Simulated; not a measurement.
**Molecular dynamics of CH$_{7}$FSSi$_{3}$ (part 1 of 3)**

System: CH$_{7}$FSSi$_{3}$.
Method: RKS PBE/STO-3G.

It belongs to a series of runs on one base structure; here: dynamics from the highest image of the converged band. Figures and captions count atoms from 1; the log counts them from 0 in places.

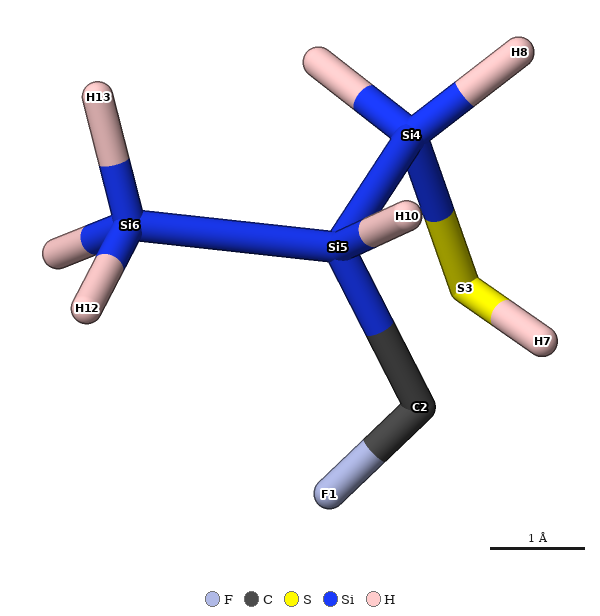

Fig. 1: The structure as given in the input (stick view, seen at a tilt; atoms are numbered from 1 in the order of the input).

Input
```yaml
crystal:
  periodic: [false, false, false]
  atoms:
    - { symbol: F, position_ang: [0.976793, 0.388458, 2.498035] }
    - { symbol: C, position_ang: [1.4863, -0.2949, 1.433956] }
    - { symbol: S, position_ang: [-0.014401, -2.559283, 1.264314] }
    - { symbol: Si, position_ang: [-0.278435, -1.651413, -0.688694] }
    - { symbol: Si, position_ang: [0.621376, 0.371627, -0.281885] }
    - { symbol: Si, position_ang: [-0.858211, 2.077835, -0.385309] }
    - { symbol: H, position_ang: [1.346897, -2.318112, 1.257837] }
    - { symbol: H, position_ang: [0.354992, -2.465436, -1.725997] }
    - { symbol: H, position_ang: [-1.714492, -1.66987, -0.940408] }
    - { symbol: H, position_ang: [1.725559, 0.640467, -1.200571] }
    - { symbol: H, position_ang: [-1.988758, 1.848856, 0.502678] }
    - { symbol: H, position_ang: [-0.243026, 3.33714, 0.009882] }
    - { symbol: H, position_ang: [-1.393893, 2.259834, -1.72904] }
basis:
  gaussian: { orbitals: STO-3G }
hamiltonian:
  xc: pbe
md:
  timestep: 0.5
  n_steps: 120
  ensemble: nve
  temperature: 300.0
  initial_velocities: maxwell_boltzmann
  seed: 9552
```

Run on 1 thread of Arm Neoverse N1, 16 GiB of memory available, shared host.

Command:
```bash
dft run input.yaml --threads 1 --pin off --max-ram 2048MiB --backend cpu --events-out ev --progress --plain --runs-dir out
```

What the program printed
```
Engine: dft, aarch64-unknown-linux-gnu
Functional definition: PBE
  parameter kappa = 0.804
  parameter beta = 0.06672455060314922
  exchange = pbe_x(kappa = kappa, mu = beta*pi^2/3)
  correlation = pbe_c(beta = beta)
698 factors; integrals over basis functions are off by at most 8.8e-6 eV
mean field evaluation 1: about -37862.5808 eV, gradient 2.8e1 eV
mean field evaluation 2: about -37859.2715 eV, gradient 4.0e1 eV
mean field evaluation 4: about -37865.2866 eV, gradient 3.2e0 eV
mean field evaluation 8: about -37865.2632 eV, gradient 1.9e-1 eV
mean field evaluation 16: about -37865.2634 eV, gradient 1.8e-5 eV
mean field -37865.26341697 eV, -1391.5227645761 hartree, gradient 1.8e-5 eV, S^2 0.000000; 0 other end points of the search recorded, 0 dependent functions left out
the calculation of the forces begins
reference -37865.26344059 eV, -1391.5227654443 hartree; 40, 40 occupied and 13, 13 virtual orbitals, 698 factors
md step     0: t =     0.00 fs  T =   300.0 K  F+E_penalty+E_count = -37865.26341697 eV  E_kin = 0.426558 eV  conserved = -37864.83685897 eV  (25 SCF iters)
these checks for a lower state are left out or cut short: starts, cluster_reference, orbital_swaps, neighbouring_geometries, increment
698 factors; integrals over basis functions are off by at most 8.8e-6 eV
mean field -37865.25653282 eV, -1391.5225115883 hartree, gradient 1.9e-5 eV, S^2 0.000000; 0 other end points of the search recorded, 0 dependent functions left out
the calculation of the forces begins
reference -37865.25655644 eV, -1391.5225124566 hartree; 40, 40 occupied and 13, 13 virtual orbitals, 698 factors
md step     1: t =     0.50 fs  T =   295.2 K  F+E_penalty+E_count = -37865.25653282 eV  E_kin = 0.419729 eV  conserved = -37864.83680375 eV  (30 SCF iters)
[... from here on the SCF iterations and repeated set-up lines of each step are left out, up to the last step ...]
md step     2: t =     1.00 fs  T =   281.7 K  F+E_penalty+E_count = -37865.23703724 eV  E_kin = 0.400470 eV  conserved = -37864.83656743 eV  (30 SCF iters)
md step     3: t =     1.50 fs  T =   262.0 K  F+E_penalty+E_count = -37865.20878894 eV  E_kin = 0.372596 eV  conserved = -37864.83619258 eV  (30 SCF iters)
md step     4: t =     2.00 fs  T =   240.5 K  F+E_penalty+E_count = -37865.17775441 eV  E_kin = 0.341980 eV  conserved = -37864.83577414 eV  (30 SCF iters)
md step     5: t =     2.50 fs  T =   221.6 K  F+E_penalty+E_count = -37865.15049283 eV  E_kin = 0.315051 eV  conserved = -37864.83544202 eV  (30 SCF iters)
md step     6: t =     3.00 fs  T =   208.8 K  F+E_penalty+E_count = -37865.13220003 eV  E_kin = 0.296898 eV  conserved = -37864.83530233 eV  (23 SCF iters)
md step     7: t =     3.50 fs  T =   203.7 K  F+E_penalty+E_count = -37865.12507269 eV  E_kin = 0.289677 eV  conserved = -37864.83539541 eV  (23 SCF iters)
md step     8: t =     4.00 fs  T =   205.4 K  F+E_penalty+E_count = -37865.12769011 eV  E_kin = 0.292015 eV  conserved = -37864.83567546 eV  (30 SCF iters)
md step     9: t =     4.50 fs  T =   210.8 K  F+E_penalty+E_count = -37865.13570325 eV  E_kin = 0.299670 eV  conserved = -37864.83603361 eV  (30 SCF iters)
md step    10: t =     5.00 fs  T =   216.0 K  F+E_penalty+E_count = -37865.14348328 eV  E_kin = 0.307134 eV  conserved = -37864.83634918 eV  (30 SCF iters)
md step    11: t =     5.50 fs  T =   217.6 K  F+E_penalty+E_count = -37865.14598147 eV  E_kin = 0.309447 eV  conserved = -37864.83653462 eV  (30 SCF iters)
md step    12: t =     6.00 fs  T =   213.5 K  F+E_penalty+E_count = -37865.14011240 eV  E_kin = 0.303556 eV  conserved = -37864.83655647 eV  (31 SCF iters)
md step    13: t =     6.50 fs  T =   203.2 K  F+E_penalty+E_count = -37865.12533253 eV  E_kin = 0.288904 eV  conserved = -37864.83642858 eV  (31 SCF iters)
md step    14: t =     7.00 fs  T =   188.0 K  F+E_penalty+E_count = -37865.10347681 eV  E_kin = 0.267283 eV  conserved = -37864.83619425 eV  (31 SCF iters)
md step    15: t =     7.50 fs  T =   170.3 K  F+E_penalty+E_count = -37865.07811210 eV  E_kin = 0.242205 eV  conserved = -37864.83590685 eV  (31 SCF iters)
md step    16: t =     8.00 fs  T =   153.4 K  F+E_penalty+E_count = -37865.05369117 eV  E_kin = 0.218069 eV  conserved = -37864.83562203 eV  (31 SCF iters)
md step    17: t =     8.50 fs  T =   140.2 K  F+E_penalty+E_count = -37865.03468948 eV  E_kin = 0.199305 eV  conserved = -37864.83538493 eV  (27 SCF iters)
md step    18: t =     9.00 fs  T =   133.4 K  F+E_penalty+E_count = -37865.02485766 eV  E_kin = 0.189626 eV  conserved = -37864.83523169 eV  (30 SCF iters)
md step    19: t =     9.50 fs  T =   134.6 K  F+E_penalty+E_count = -37865.02663068 eV  E_kin = 0.191446 eV  conserved = -37864.83518470 eV  (30 SCF iters)
md step    20: t =    10.00 fs  T =   144.5 K  F+E_penalty+E_count = -37865.04074975 eV  E_kin = 0.205496 eV  conserved = -37864.83525391 eV  (30 SCF iters)
md step    21: t =    10.50 fs  T =   162.2 K  F+E_penalty+E_count = -37865.06612155 eV  E_kin = 0.230691 eV  conserved = -37864.83543052 eV  (30 SCF iters)
md step    22: t =    11.00 fs  T =   185.9 K  F+E_penalty+E_count = -37865.09996068 eV  E_kin = 0.264272 eV  conserved = -37864.83568887 eV  (30 SCF iters)
md step    23: t =    11.50 fs  T =   212.6 K  F+E_penalty+E_count = -37865.13821587 eV  E_kin = 0.302229 eV  conserved = -37864.83598709 eV  (30 SCF iters)
md step    24: t =    12.00 fs  T =   239.1 K  F+E_penalty+E_count = -37865.17625798 eV  E_kin = 0.339989 eV  conserved = -37864.83626864 eV  (30 SCF iters)
md step    25: t =    12.50 fs  T =   262.5 K  F+E_penalty+E_count = -37865.20977444 eV  E_kin = 0.373300 eV  conserved = -37864.83647405 eV  (30 SCF iters)
md step    26: t =    13.00 fs  T =   280.7 K  F+E_penalty+E_count = -37865.23573260 eV  E_kin = 0.399186 eV  conserved = -37864.83654678 eV  (30 SCF iters)
md step    27: t =    13.50 fs  T =   293.1 K  F+E_penalty+E_count = -37865.25324079 eV  E_kin = 0.416787 eV  conserved = -37864.83645414 eV  (30 SCF iters)
md step    28: t =    14.00 fs  T =   300.9 K  F+E_penalty+E_count = -37865.26402471 eV  E_kin = 0.427819 eV  conserved = -37864.83620599 eV  (30 SCF iters)
md step    29: t =    14.50 fs  T =   306.9 K  F+E_penalty+E_count = -37865.27223000 eV  E_kin = 0.436362 eV  conserved = -37864.83586776 eV  (30 SCF iters)
md step    30: t =    15.00 fs  T =   314.9 K  F+E_penalty+E_count = -37865.28336930 eV  E_kin = 0.447814 eV  conserved = -37864.83555578 eV  (30 SCF iters)
md step    31: t =    15.50 fs  T =   328.5 K  F+E_penalty+E_count = -37865.30252568 eV  E_kin = 0.467125 eV  conserved = -37864.83540095 eV  (30 SCF iters)
md step    32: t =    16.00 fs  T =   349.4 K  F+E_penalty+E_count = -37865.33235011 eV  E_kin = 0.496845 eV  conserved = -37864.83550526 eV  (30 SCF iters)
md step    33: t =    16.50 fs  T =   376.8 K  F+E_penalty+E_count = -37865.37159508 eV  E_kin = 0.535707 eV  conserved = -37864.83588828 eV  (30 SCF iters)
md step    34: t =    17.00 fs  T =   406.8 K  F+E_penalty+E_count = -37865.41484034 eV  E_kin = 0.578352 eV  conserved = -37864.83648873 eV  (30 SCF iters)
md step    35: t =    17.50 fs  T =   433.4 K  F+E_penalty+E_count = -37865.45348291 eV  E_kin = 0.616293 eV  conserved = -37864.83718988 eV  (61 SCF iters)
md step    36: t =    18.00 fs  T =   449.9 K  F+E_penalty+E_count = -37865.47760018 eV  E_kin = 0.639743 eV  conserved = -37864.83785704 eV  (30 SCF iters)
md step    37: t =    18.50 fs  T =   450.0 K  F+E_penalty+E_count = -37865.47813586 eV  E_kin = 0.639787 eV  conserved = -37864.83834898 eV  (30 SCF iters)
md step    38: t =    19.00 fs  T =   429.5 K  F+E_penalty+E_count = -37865.44916291 eV  E_kin = 0.610652 eV  conserved = -37864.83851050 eV  (30 SCF iters)
md step    39: t =    19.50 fs  T =   388.3 K  F+E_penalty+E_count = -37865.39027144 eV  E_kin = 0.552097 eV  conserved = -37864.83817397 eV  (30 SCF iters)
md step    40: t =    20.00 fs  T =   331.7 K  F+E_penalty+E_count = -37865.30889734 eV  E_kin = 0.471656 eV  conserved = -37864.83724128 eV  (30 SCF iters)
md step    41: t =    20.50 fs  T =   271.1 K  F+E_penalty+E_count = -37865.22135194 eV  E_kin = 0.385509 eV  conserved = -37864.83584244 eV  (31 SCF iters)
md step    42: t =    21.00 fs  T =   222.2 K  F+E_penalty+E_count = -37865.15033024 eV  E_kin = 0.315876 eV  conserved = -37864.83445465 eV  (31 SCF iters)
md step    43: t =    21.50 fs  T =   199.6 K  F+E_penalty+E_count = -37865.11754455 eV  E_kin = 0.283814 eV  conserved = -37864.83373079 eV  (31 SCF iters)
md step    44: t =    22.00 fs  T =   211.0 K  F+E_penalty+E_count = -37865.13412321 eV  E_kin = 0.300066 eV  conserved = -37864.83405690 eV  (31 SCF iters)
md step    45: t =    22.50 fs  T =   253.1 K  F+E_penalty+E_count = -37865.19510697 eV  E_kin = 0.359879 eV  conserved = -37864.83522778 eV  (31 SCF iters)
md step    46: t =    23.00 fs  T =   313.5 K  F+E_penalty+E_count = -37865.28241789 eV  E_kin = 0.445783 eV  conserved = -37864.83663442 eV  (31 SCF iters)
md step    47: t =    23.50 fs  T =   377.0 K  F+E_penalty+E_count = -37865.37372185 eV  E_kin = 0.535985 eV  conserved = -37864.83773656 eV  (31 SCF iters)
md step    48: t =    24.00 fs  T =   430.6 K  F+E_penalty+E_count = -37865.45060909 eV  E_kin = 0.612280 eV  conserved = -37864.83832937 eV  (30 SCF iters)
md step    49: t =    24.50 fs  T =   466.7 K  F+E_penalty+E_count = -37865.50210565 eV  E_kin = 0.663625 eV  conserved = -37864.83848069 eV  (30 SCF iters)
md step    50: t =    25.00 fs  T =   482.3 K  F+E_penalty+E_count = -37865.52412448 eV  E_kin = 0.685781 eV  conserved = -37864.83834345 eV  (30 SCF iters)
md step    51: t =    25.50 fs  T =   477.8 K  F+E_penalty+E_count = -37865.51742103 eV  E_kin = 0.679387 eV  conserved = -37864.83803416 eV  (30 SCF iters)
md step    52: t =    26.00 fs  T =   456.0 K  F+E_penalty+E_count = -37865.48590230 eV  E_kin = 0.648298 eV  conserved = -37864.83760462 eV  (30 SCF iters)
md step    53: t =    26.50 fs  T =   421.1 K  F+E_penalty+E_count = -37865.43578243 eV  E_kin = 0.598712 eV  conserved = -37864.83707045 eV  (30 SCF iters)
md step    54: t =    27.00 fs  T =   378.9 K  F+E_penalty+E_count = -37865.37519136 eV  E_kin = 0.538730 eV  conserved = -37864.83646093 eV  (30 SCF iters)
md step    55: t =    27.50 fs  T =   336.0 K  F+E_penalty+E_count = -37865.31358446 eV  E_kin = 0.477739 eV  conserved = -37864.83584573 eV  (30 SCF iters)
md step    56: t =    28.00 fs  T =   299.1 K  F+E_penalty+E_count = -37865.26055783 eV  E_kin = 0.425226 eV  conserved = -37864.83533149 eV  (30 SCF iters)
md step    57: t =    28.50 fs  T =   273.7 K  F+E_penalty+E_count = -37865.22413981 eV  E_kin = 0.389113 eV  conserved = -37864.83502635 eV  (30 SCF iters)
md step    58: t =    29.00 fs  T =   263.1 K  F+E_penalty+E_count = -37865.20910974 eV  E_kin = 0.374121 eV  conserved = -37864.83498857 eV  (30 SCF iters)
md step    59: t =    29.50 fs  T =   267.9 K  F+E_penalty+E_count = -37865.21608600 eV  E_kin = 0.380888 eV  conserved = -37864.83519849 eV  (31 SCF iters)
md step    60: t =    30.00 fs  T =   285.7 K  F+E_penalty+E_count = -37865.24182072 eV  E_kin = 0.406256 eV  conserved = -37864.83556462 eV  (31 SCF iters)
md step    61: t =    30.50 fs  T =   312.7 K  F+E_penalty+E_count = -37865.28056953 eV  E_kin = 0.444599 eV  conserved = -37864.83597043 eV  (31 SCF iters)
md step    62: t =    31.00 fs  T =   344.3 K  F+E_penalty+E_count = -37865.32588591 eV  E_kin = 0.489566 eV  conserved = -37864.83631999 eV  (31 SCF iters)
md step    63: t =    31.50 fs  T =   376.7 K  F+E_penalty+E_count = -37865.37212559 eV  E_kin = 0.535556 eV  conserved = -37864.83656989 eV  (30 SCF iters)
md step    64: t =    32.00 fs  T =   406.8 K  F+E_penalty+E_count = -37865.41519557 eV  E_kin = 0.578463 eV  conserved = -37864.83673288 eV  (30 SCF iters)
md step    65: t =    32.50 fs  T =   433.0 K  F+E_penalty+E_count = -37865.45246646 eV  E_kin = 0.615600 eV  conserved = -37864.83686616 eV  (30 SCF iters)
md step    66: t =    33.00 fs  T =   453.6 K  F+E_penalty+E_count = -37865.48201484 eV  E_kin = 0.644967 eV  conserved = -37864.83704741 eV  (30 SCF iters)
md step    67: t =    33.50 fs  T =   467.1 K  F+E_penalty+E_count = -37865.50151438 eV  E_kin = 0.664153 eV  conserved = -37864.83736108 eV  (30 SCF iters)
md step    68: t =    34.00 fs  T =   470.7 K  F+E_penalty+E_count = -37865.50713773 eV  E_kin = 0.669295 eV  conserved = -37864.83784308 eV  (30 SCF iters)
md step    69: t =    34.50 fs  T =   460.5 K  F+E_penalty+E_count = -37865.49318525 eV  E_kin = 0.654760 eV  conserved = -37864.83842508 eV  (30 SCF iters)
md step    70: t =    35.00 fs  T =   432.3 K  F+E_penalty+E_count = -37865.45346893 eV  E_kin = 0.614647 eV  conserved = -37864.83882148 eV  (30 SCF iters)
md step    71: t =    35.50 fs  T =   384.9 K  F+E_penalty+E_count = -37865.38575703 eV  E_kin = 0.547238 eV  conserved = -37864.83851913 eV  (30 SCF iters)
md step    72: t =    36.00 fs  T =   325.0 K  F+E_penalty+E_count = -37865.29911460 eV  E_kin = 0.462071 eV  conserved = -37864.83704390 eV  (30 SCF iters)
md step    73: t =    36.50 fs  T =   270.9 K  F+E_penalty+E_count = -37865.21975066 eV  E_kin = 0.385121 eV  conserved = -37864.83462979 eV  (30 SCF iters)
md step    74: t =    37.00 fs  T =   248.5 K  F+E_penalty+E_count = -37865.18596922 eV  E_kin = 0.353290 eV  conserved = -37864.83267916 eV  (30 SCF iters)
md step    75: t =    37.50 fs  T =   277.2 K  F+E_penalty+E_count = -37865.22704238 eV  E_kin = 0.394154 eV  conserved = -37864.83288874 eV  (30 SCF iters)
md step    76: t =    38.00 fs  T =   354.5 K  F+E_penalty+E_count = -37865.33941372 eV  E_kin = 0.503988 eV  conserved = -37864.83542541 eV  (46 SCF iters)
md step    77: t =    38.50 fs  T =   454.5 K  F+E_penalty+E_count = -37865.48485500 eV  E_kin = 0.646244 eV  conserved = -37864.83861095 eV  (29 SCF iters)
md step    78: t =    39.00 fs  T =   544.2 K  F+E_penalty+E_count = -37865.61442225 eV  E_kin = 0.773772 eV  conserved = -37864.84064999 eV  (29 SCF iters)
```

Time and hardware: the PBE/STO-3G dynamics run behind this (13 atoms in its input) took 12 min of wall time on one thread of Arm Neoverse N1. The machine was shared, so the time is rough. The program was a development build.
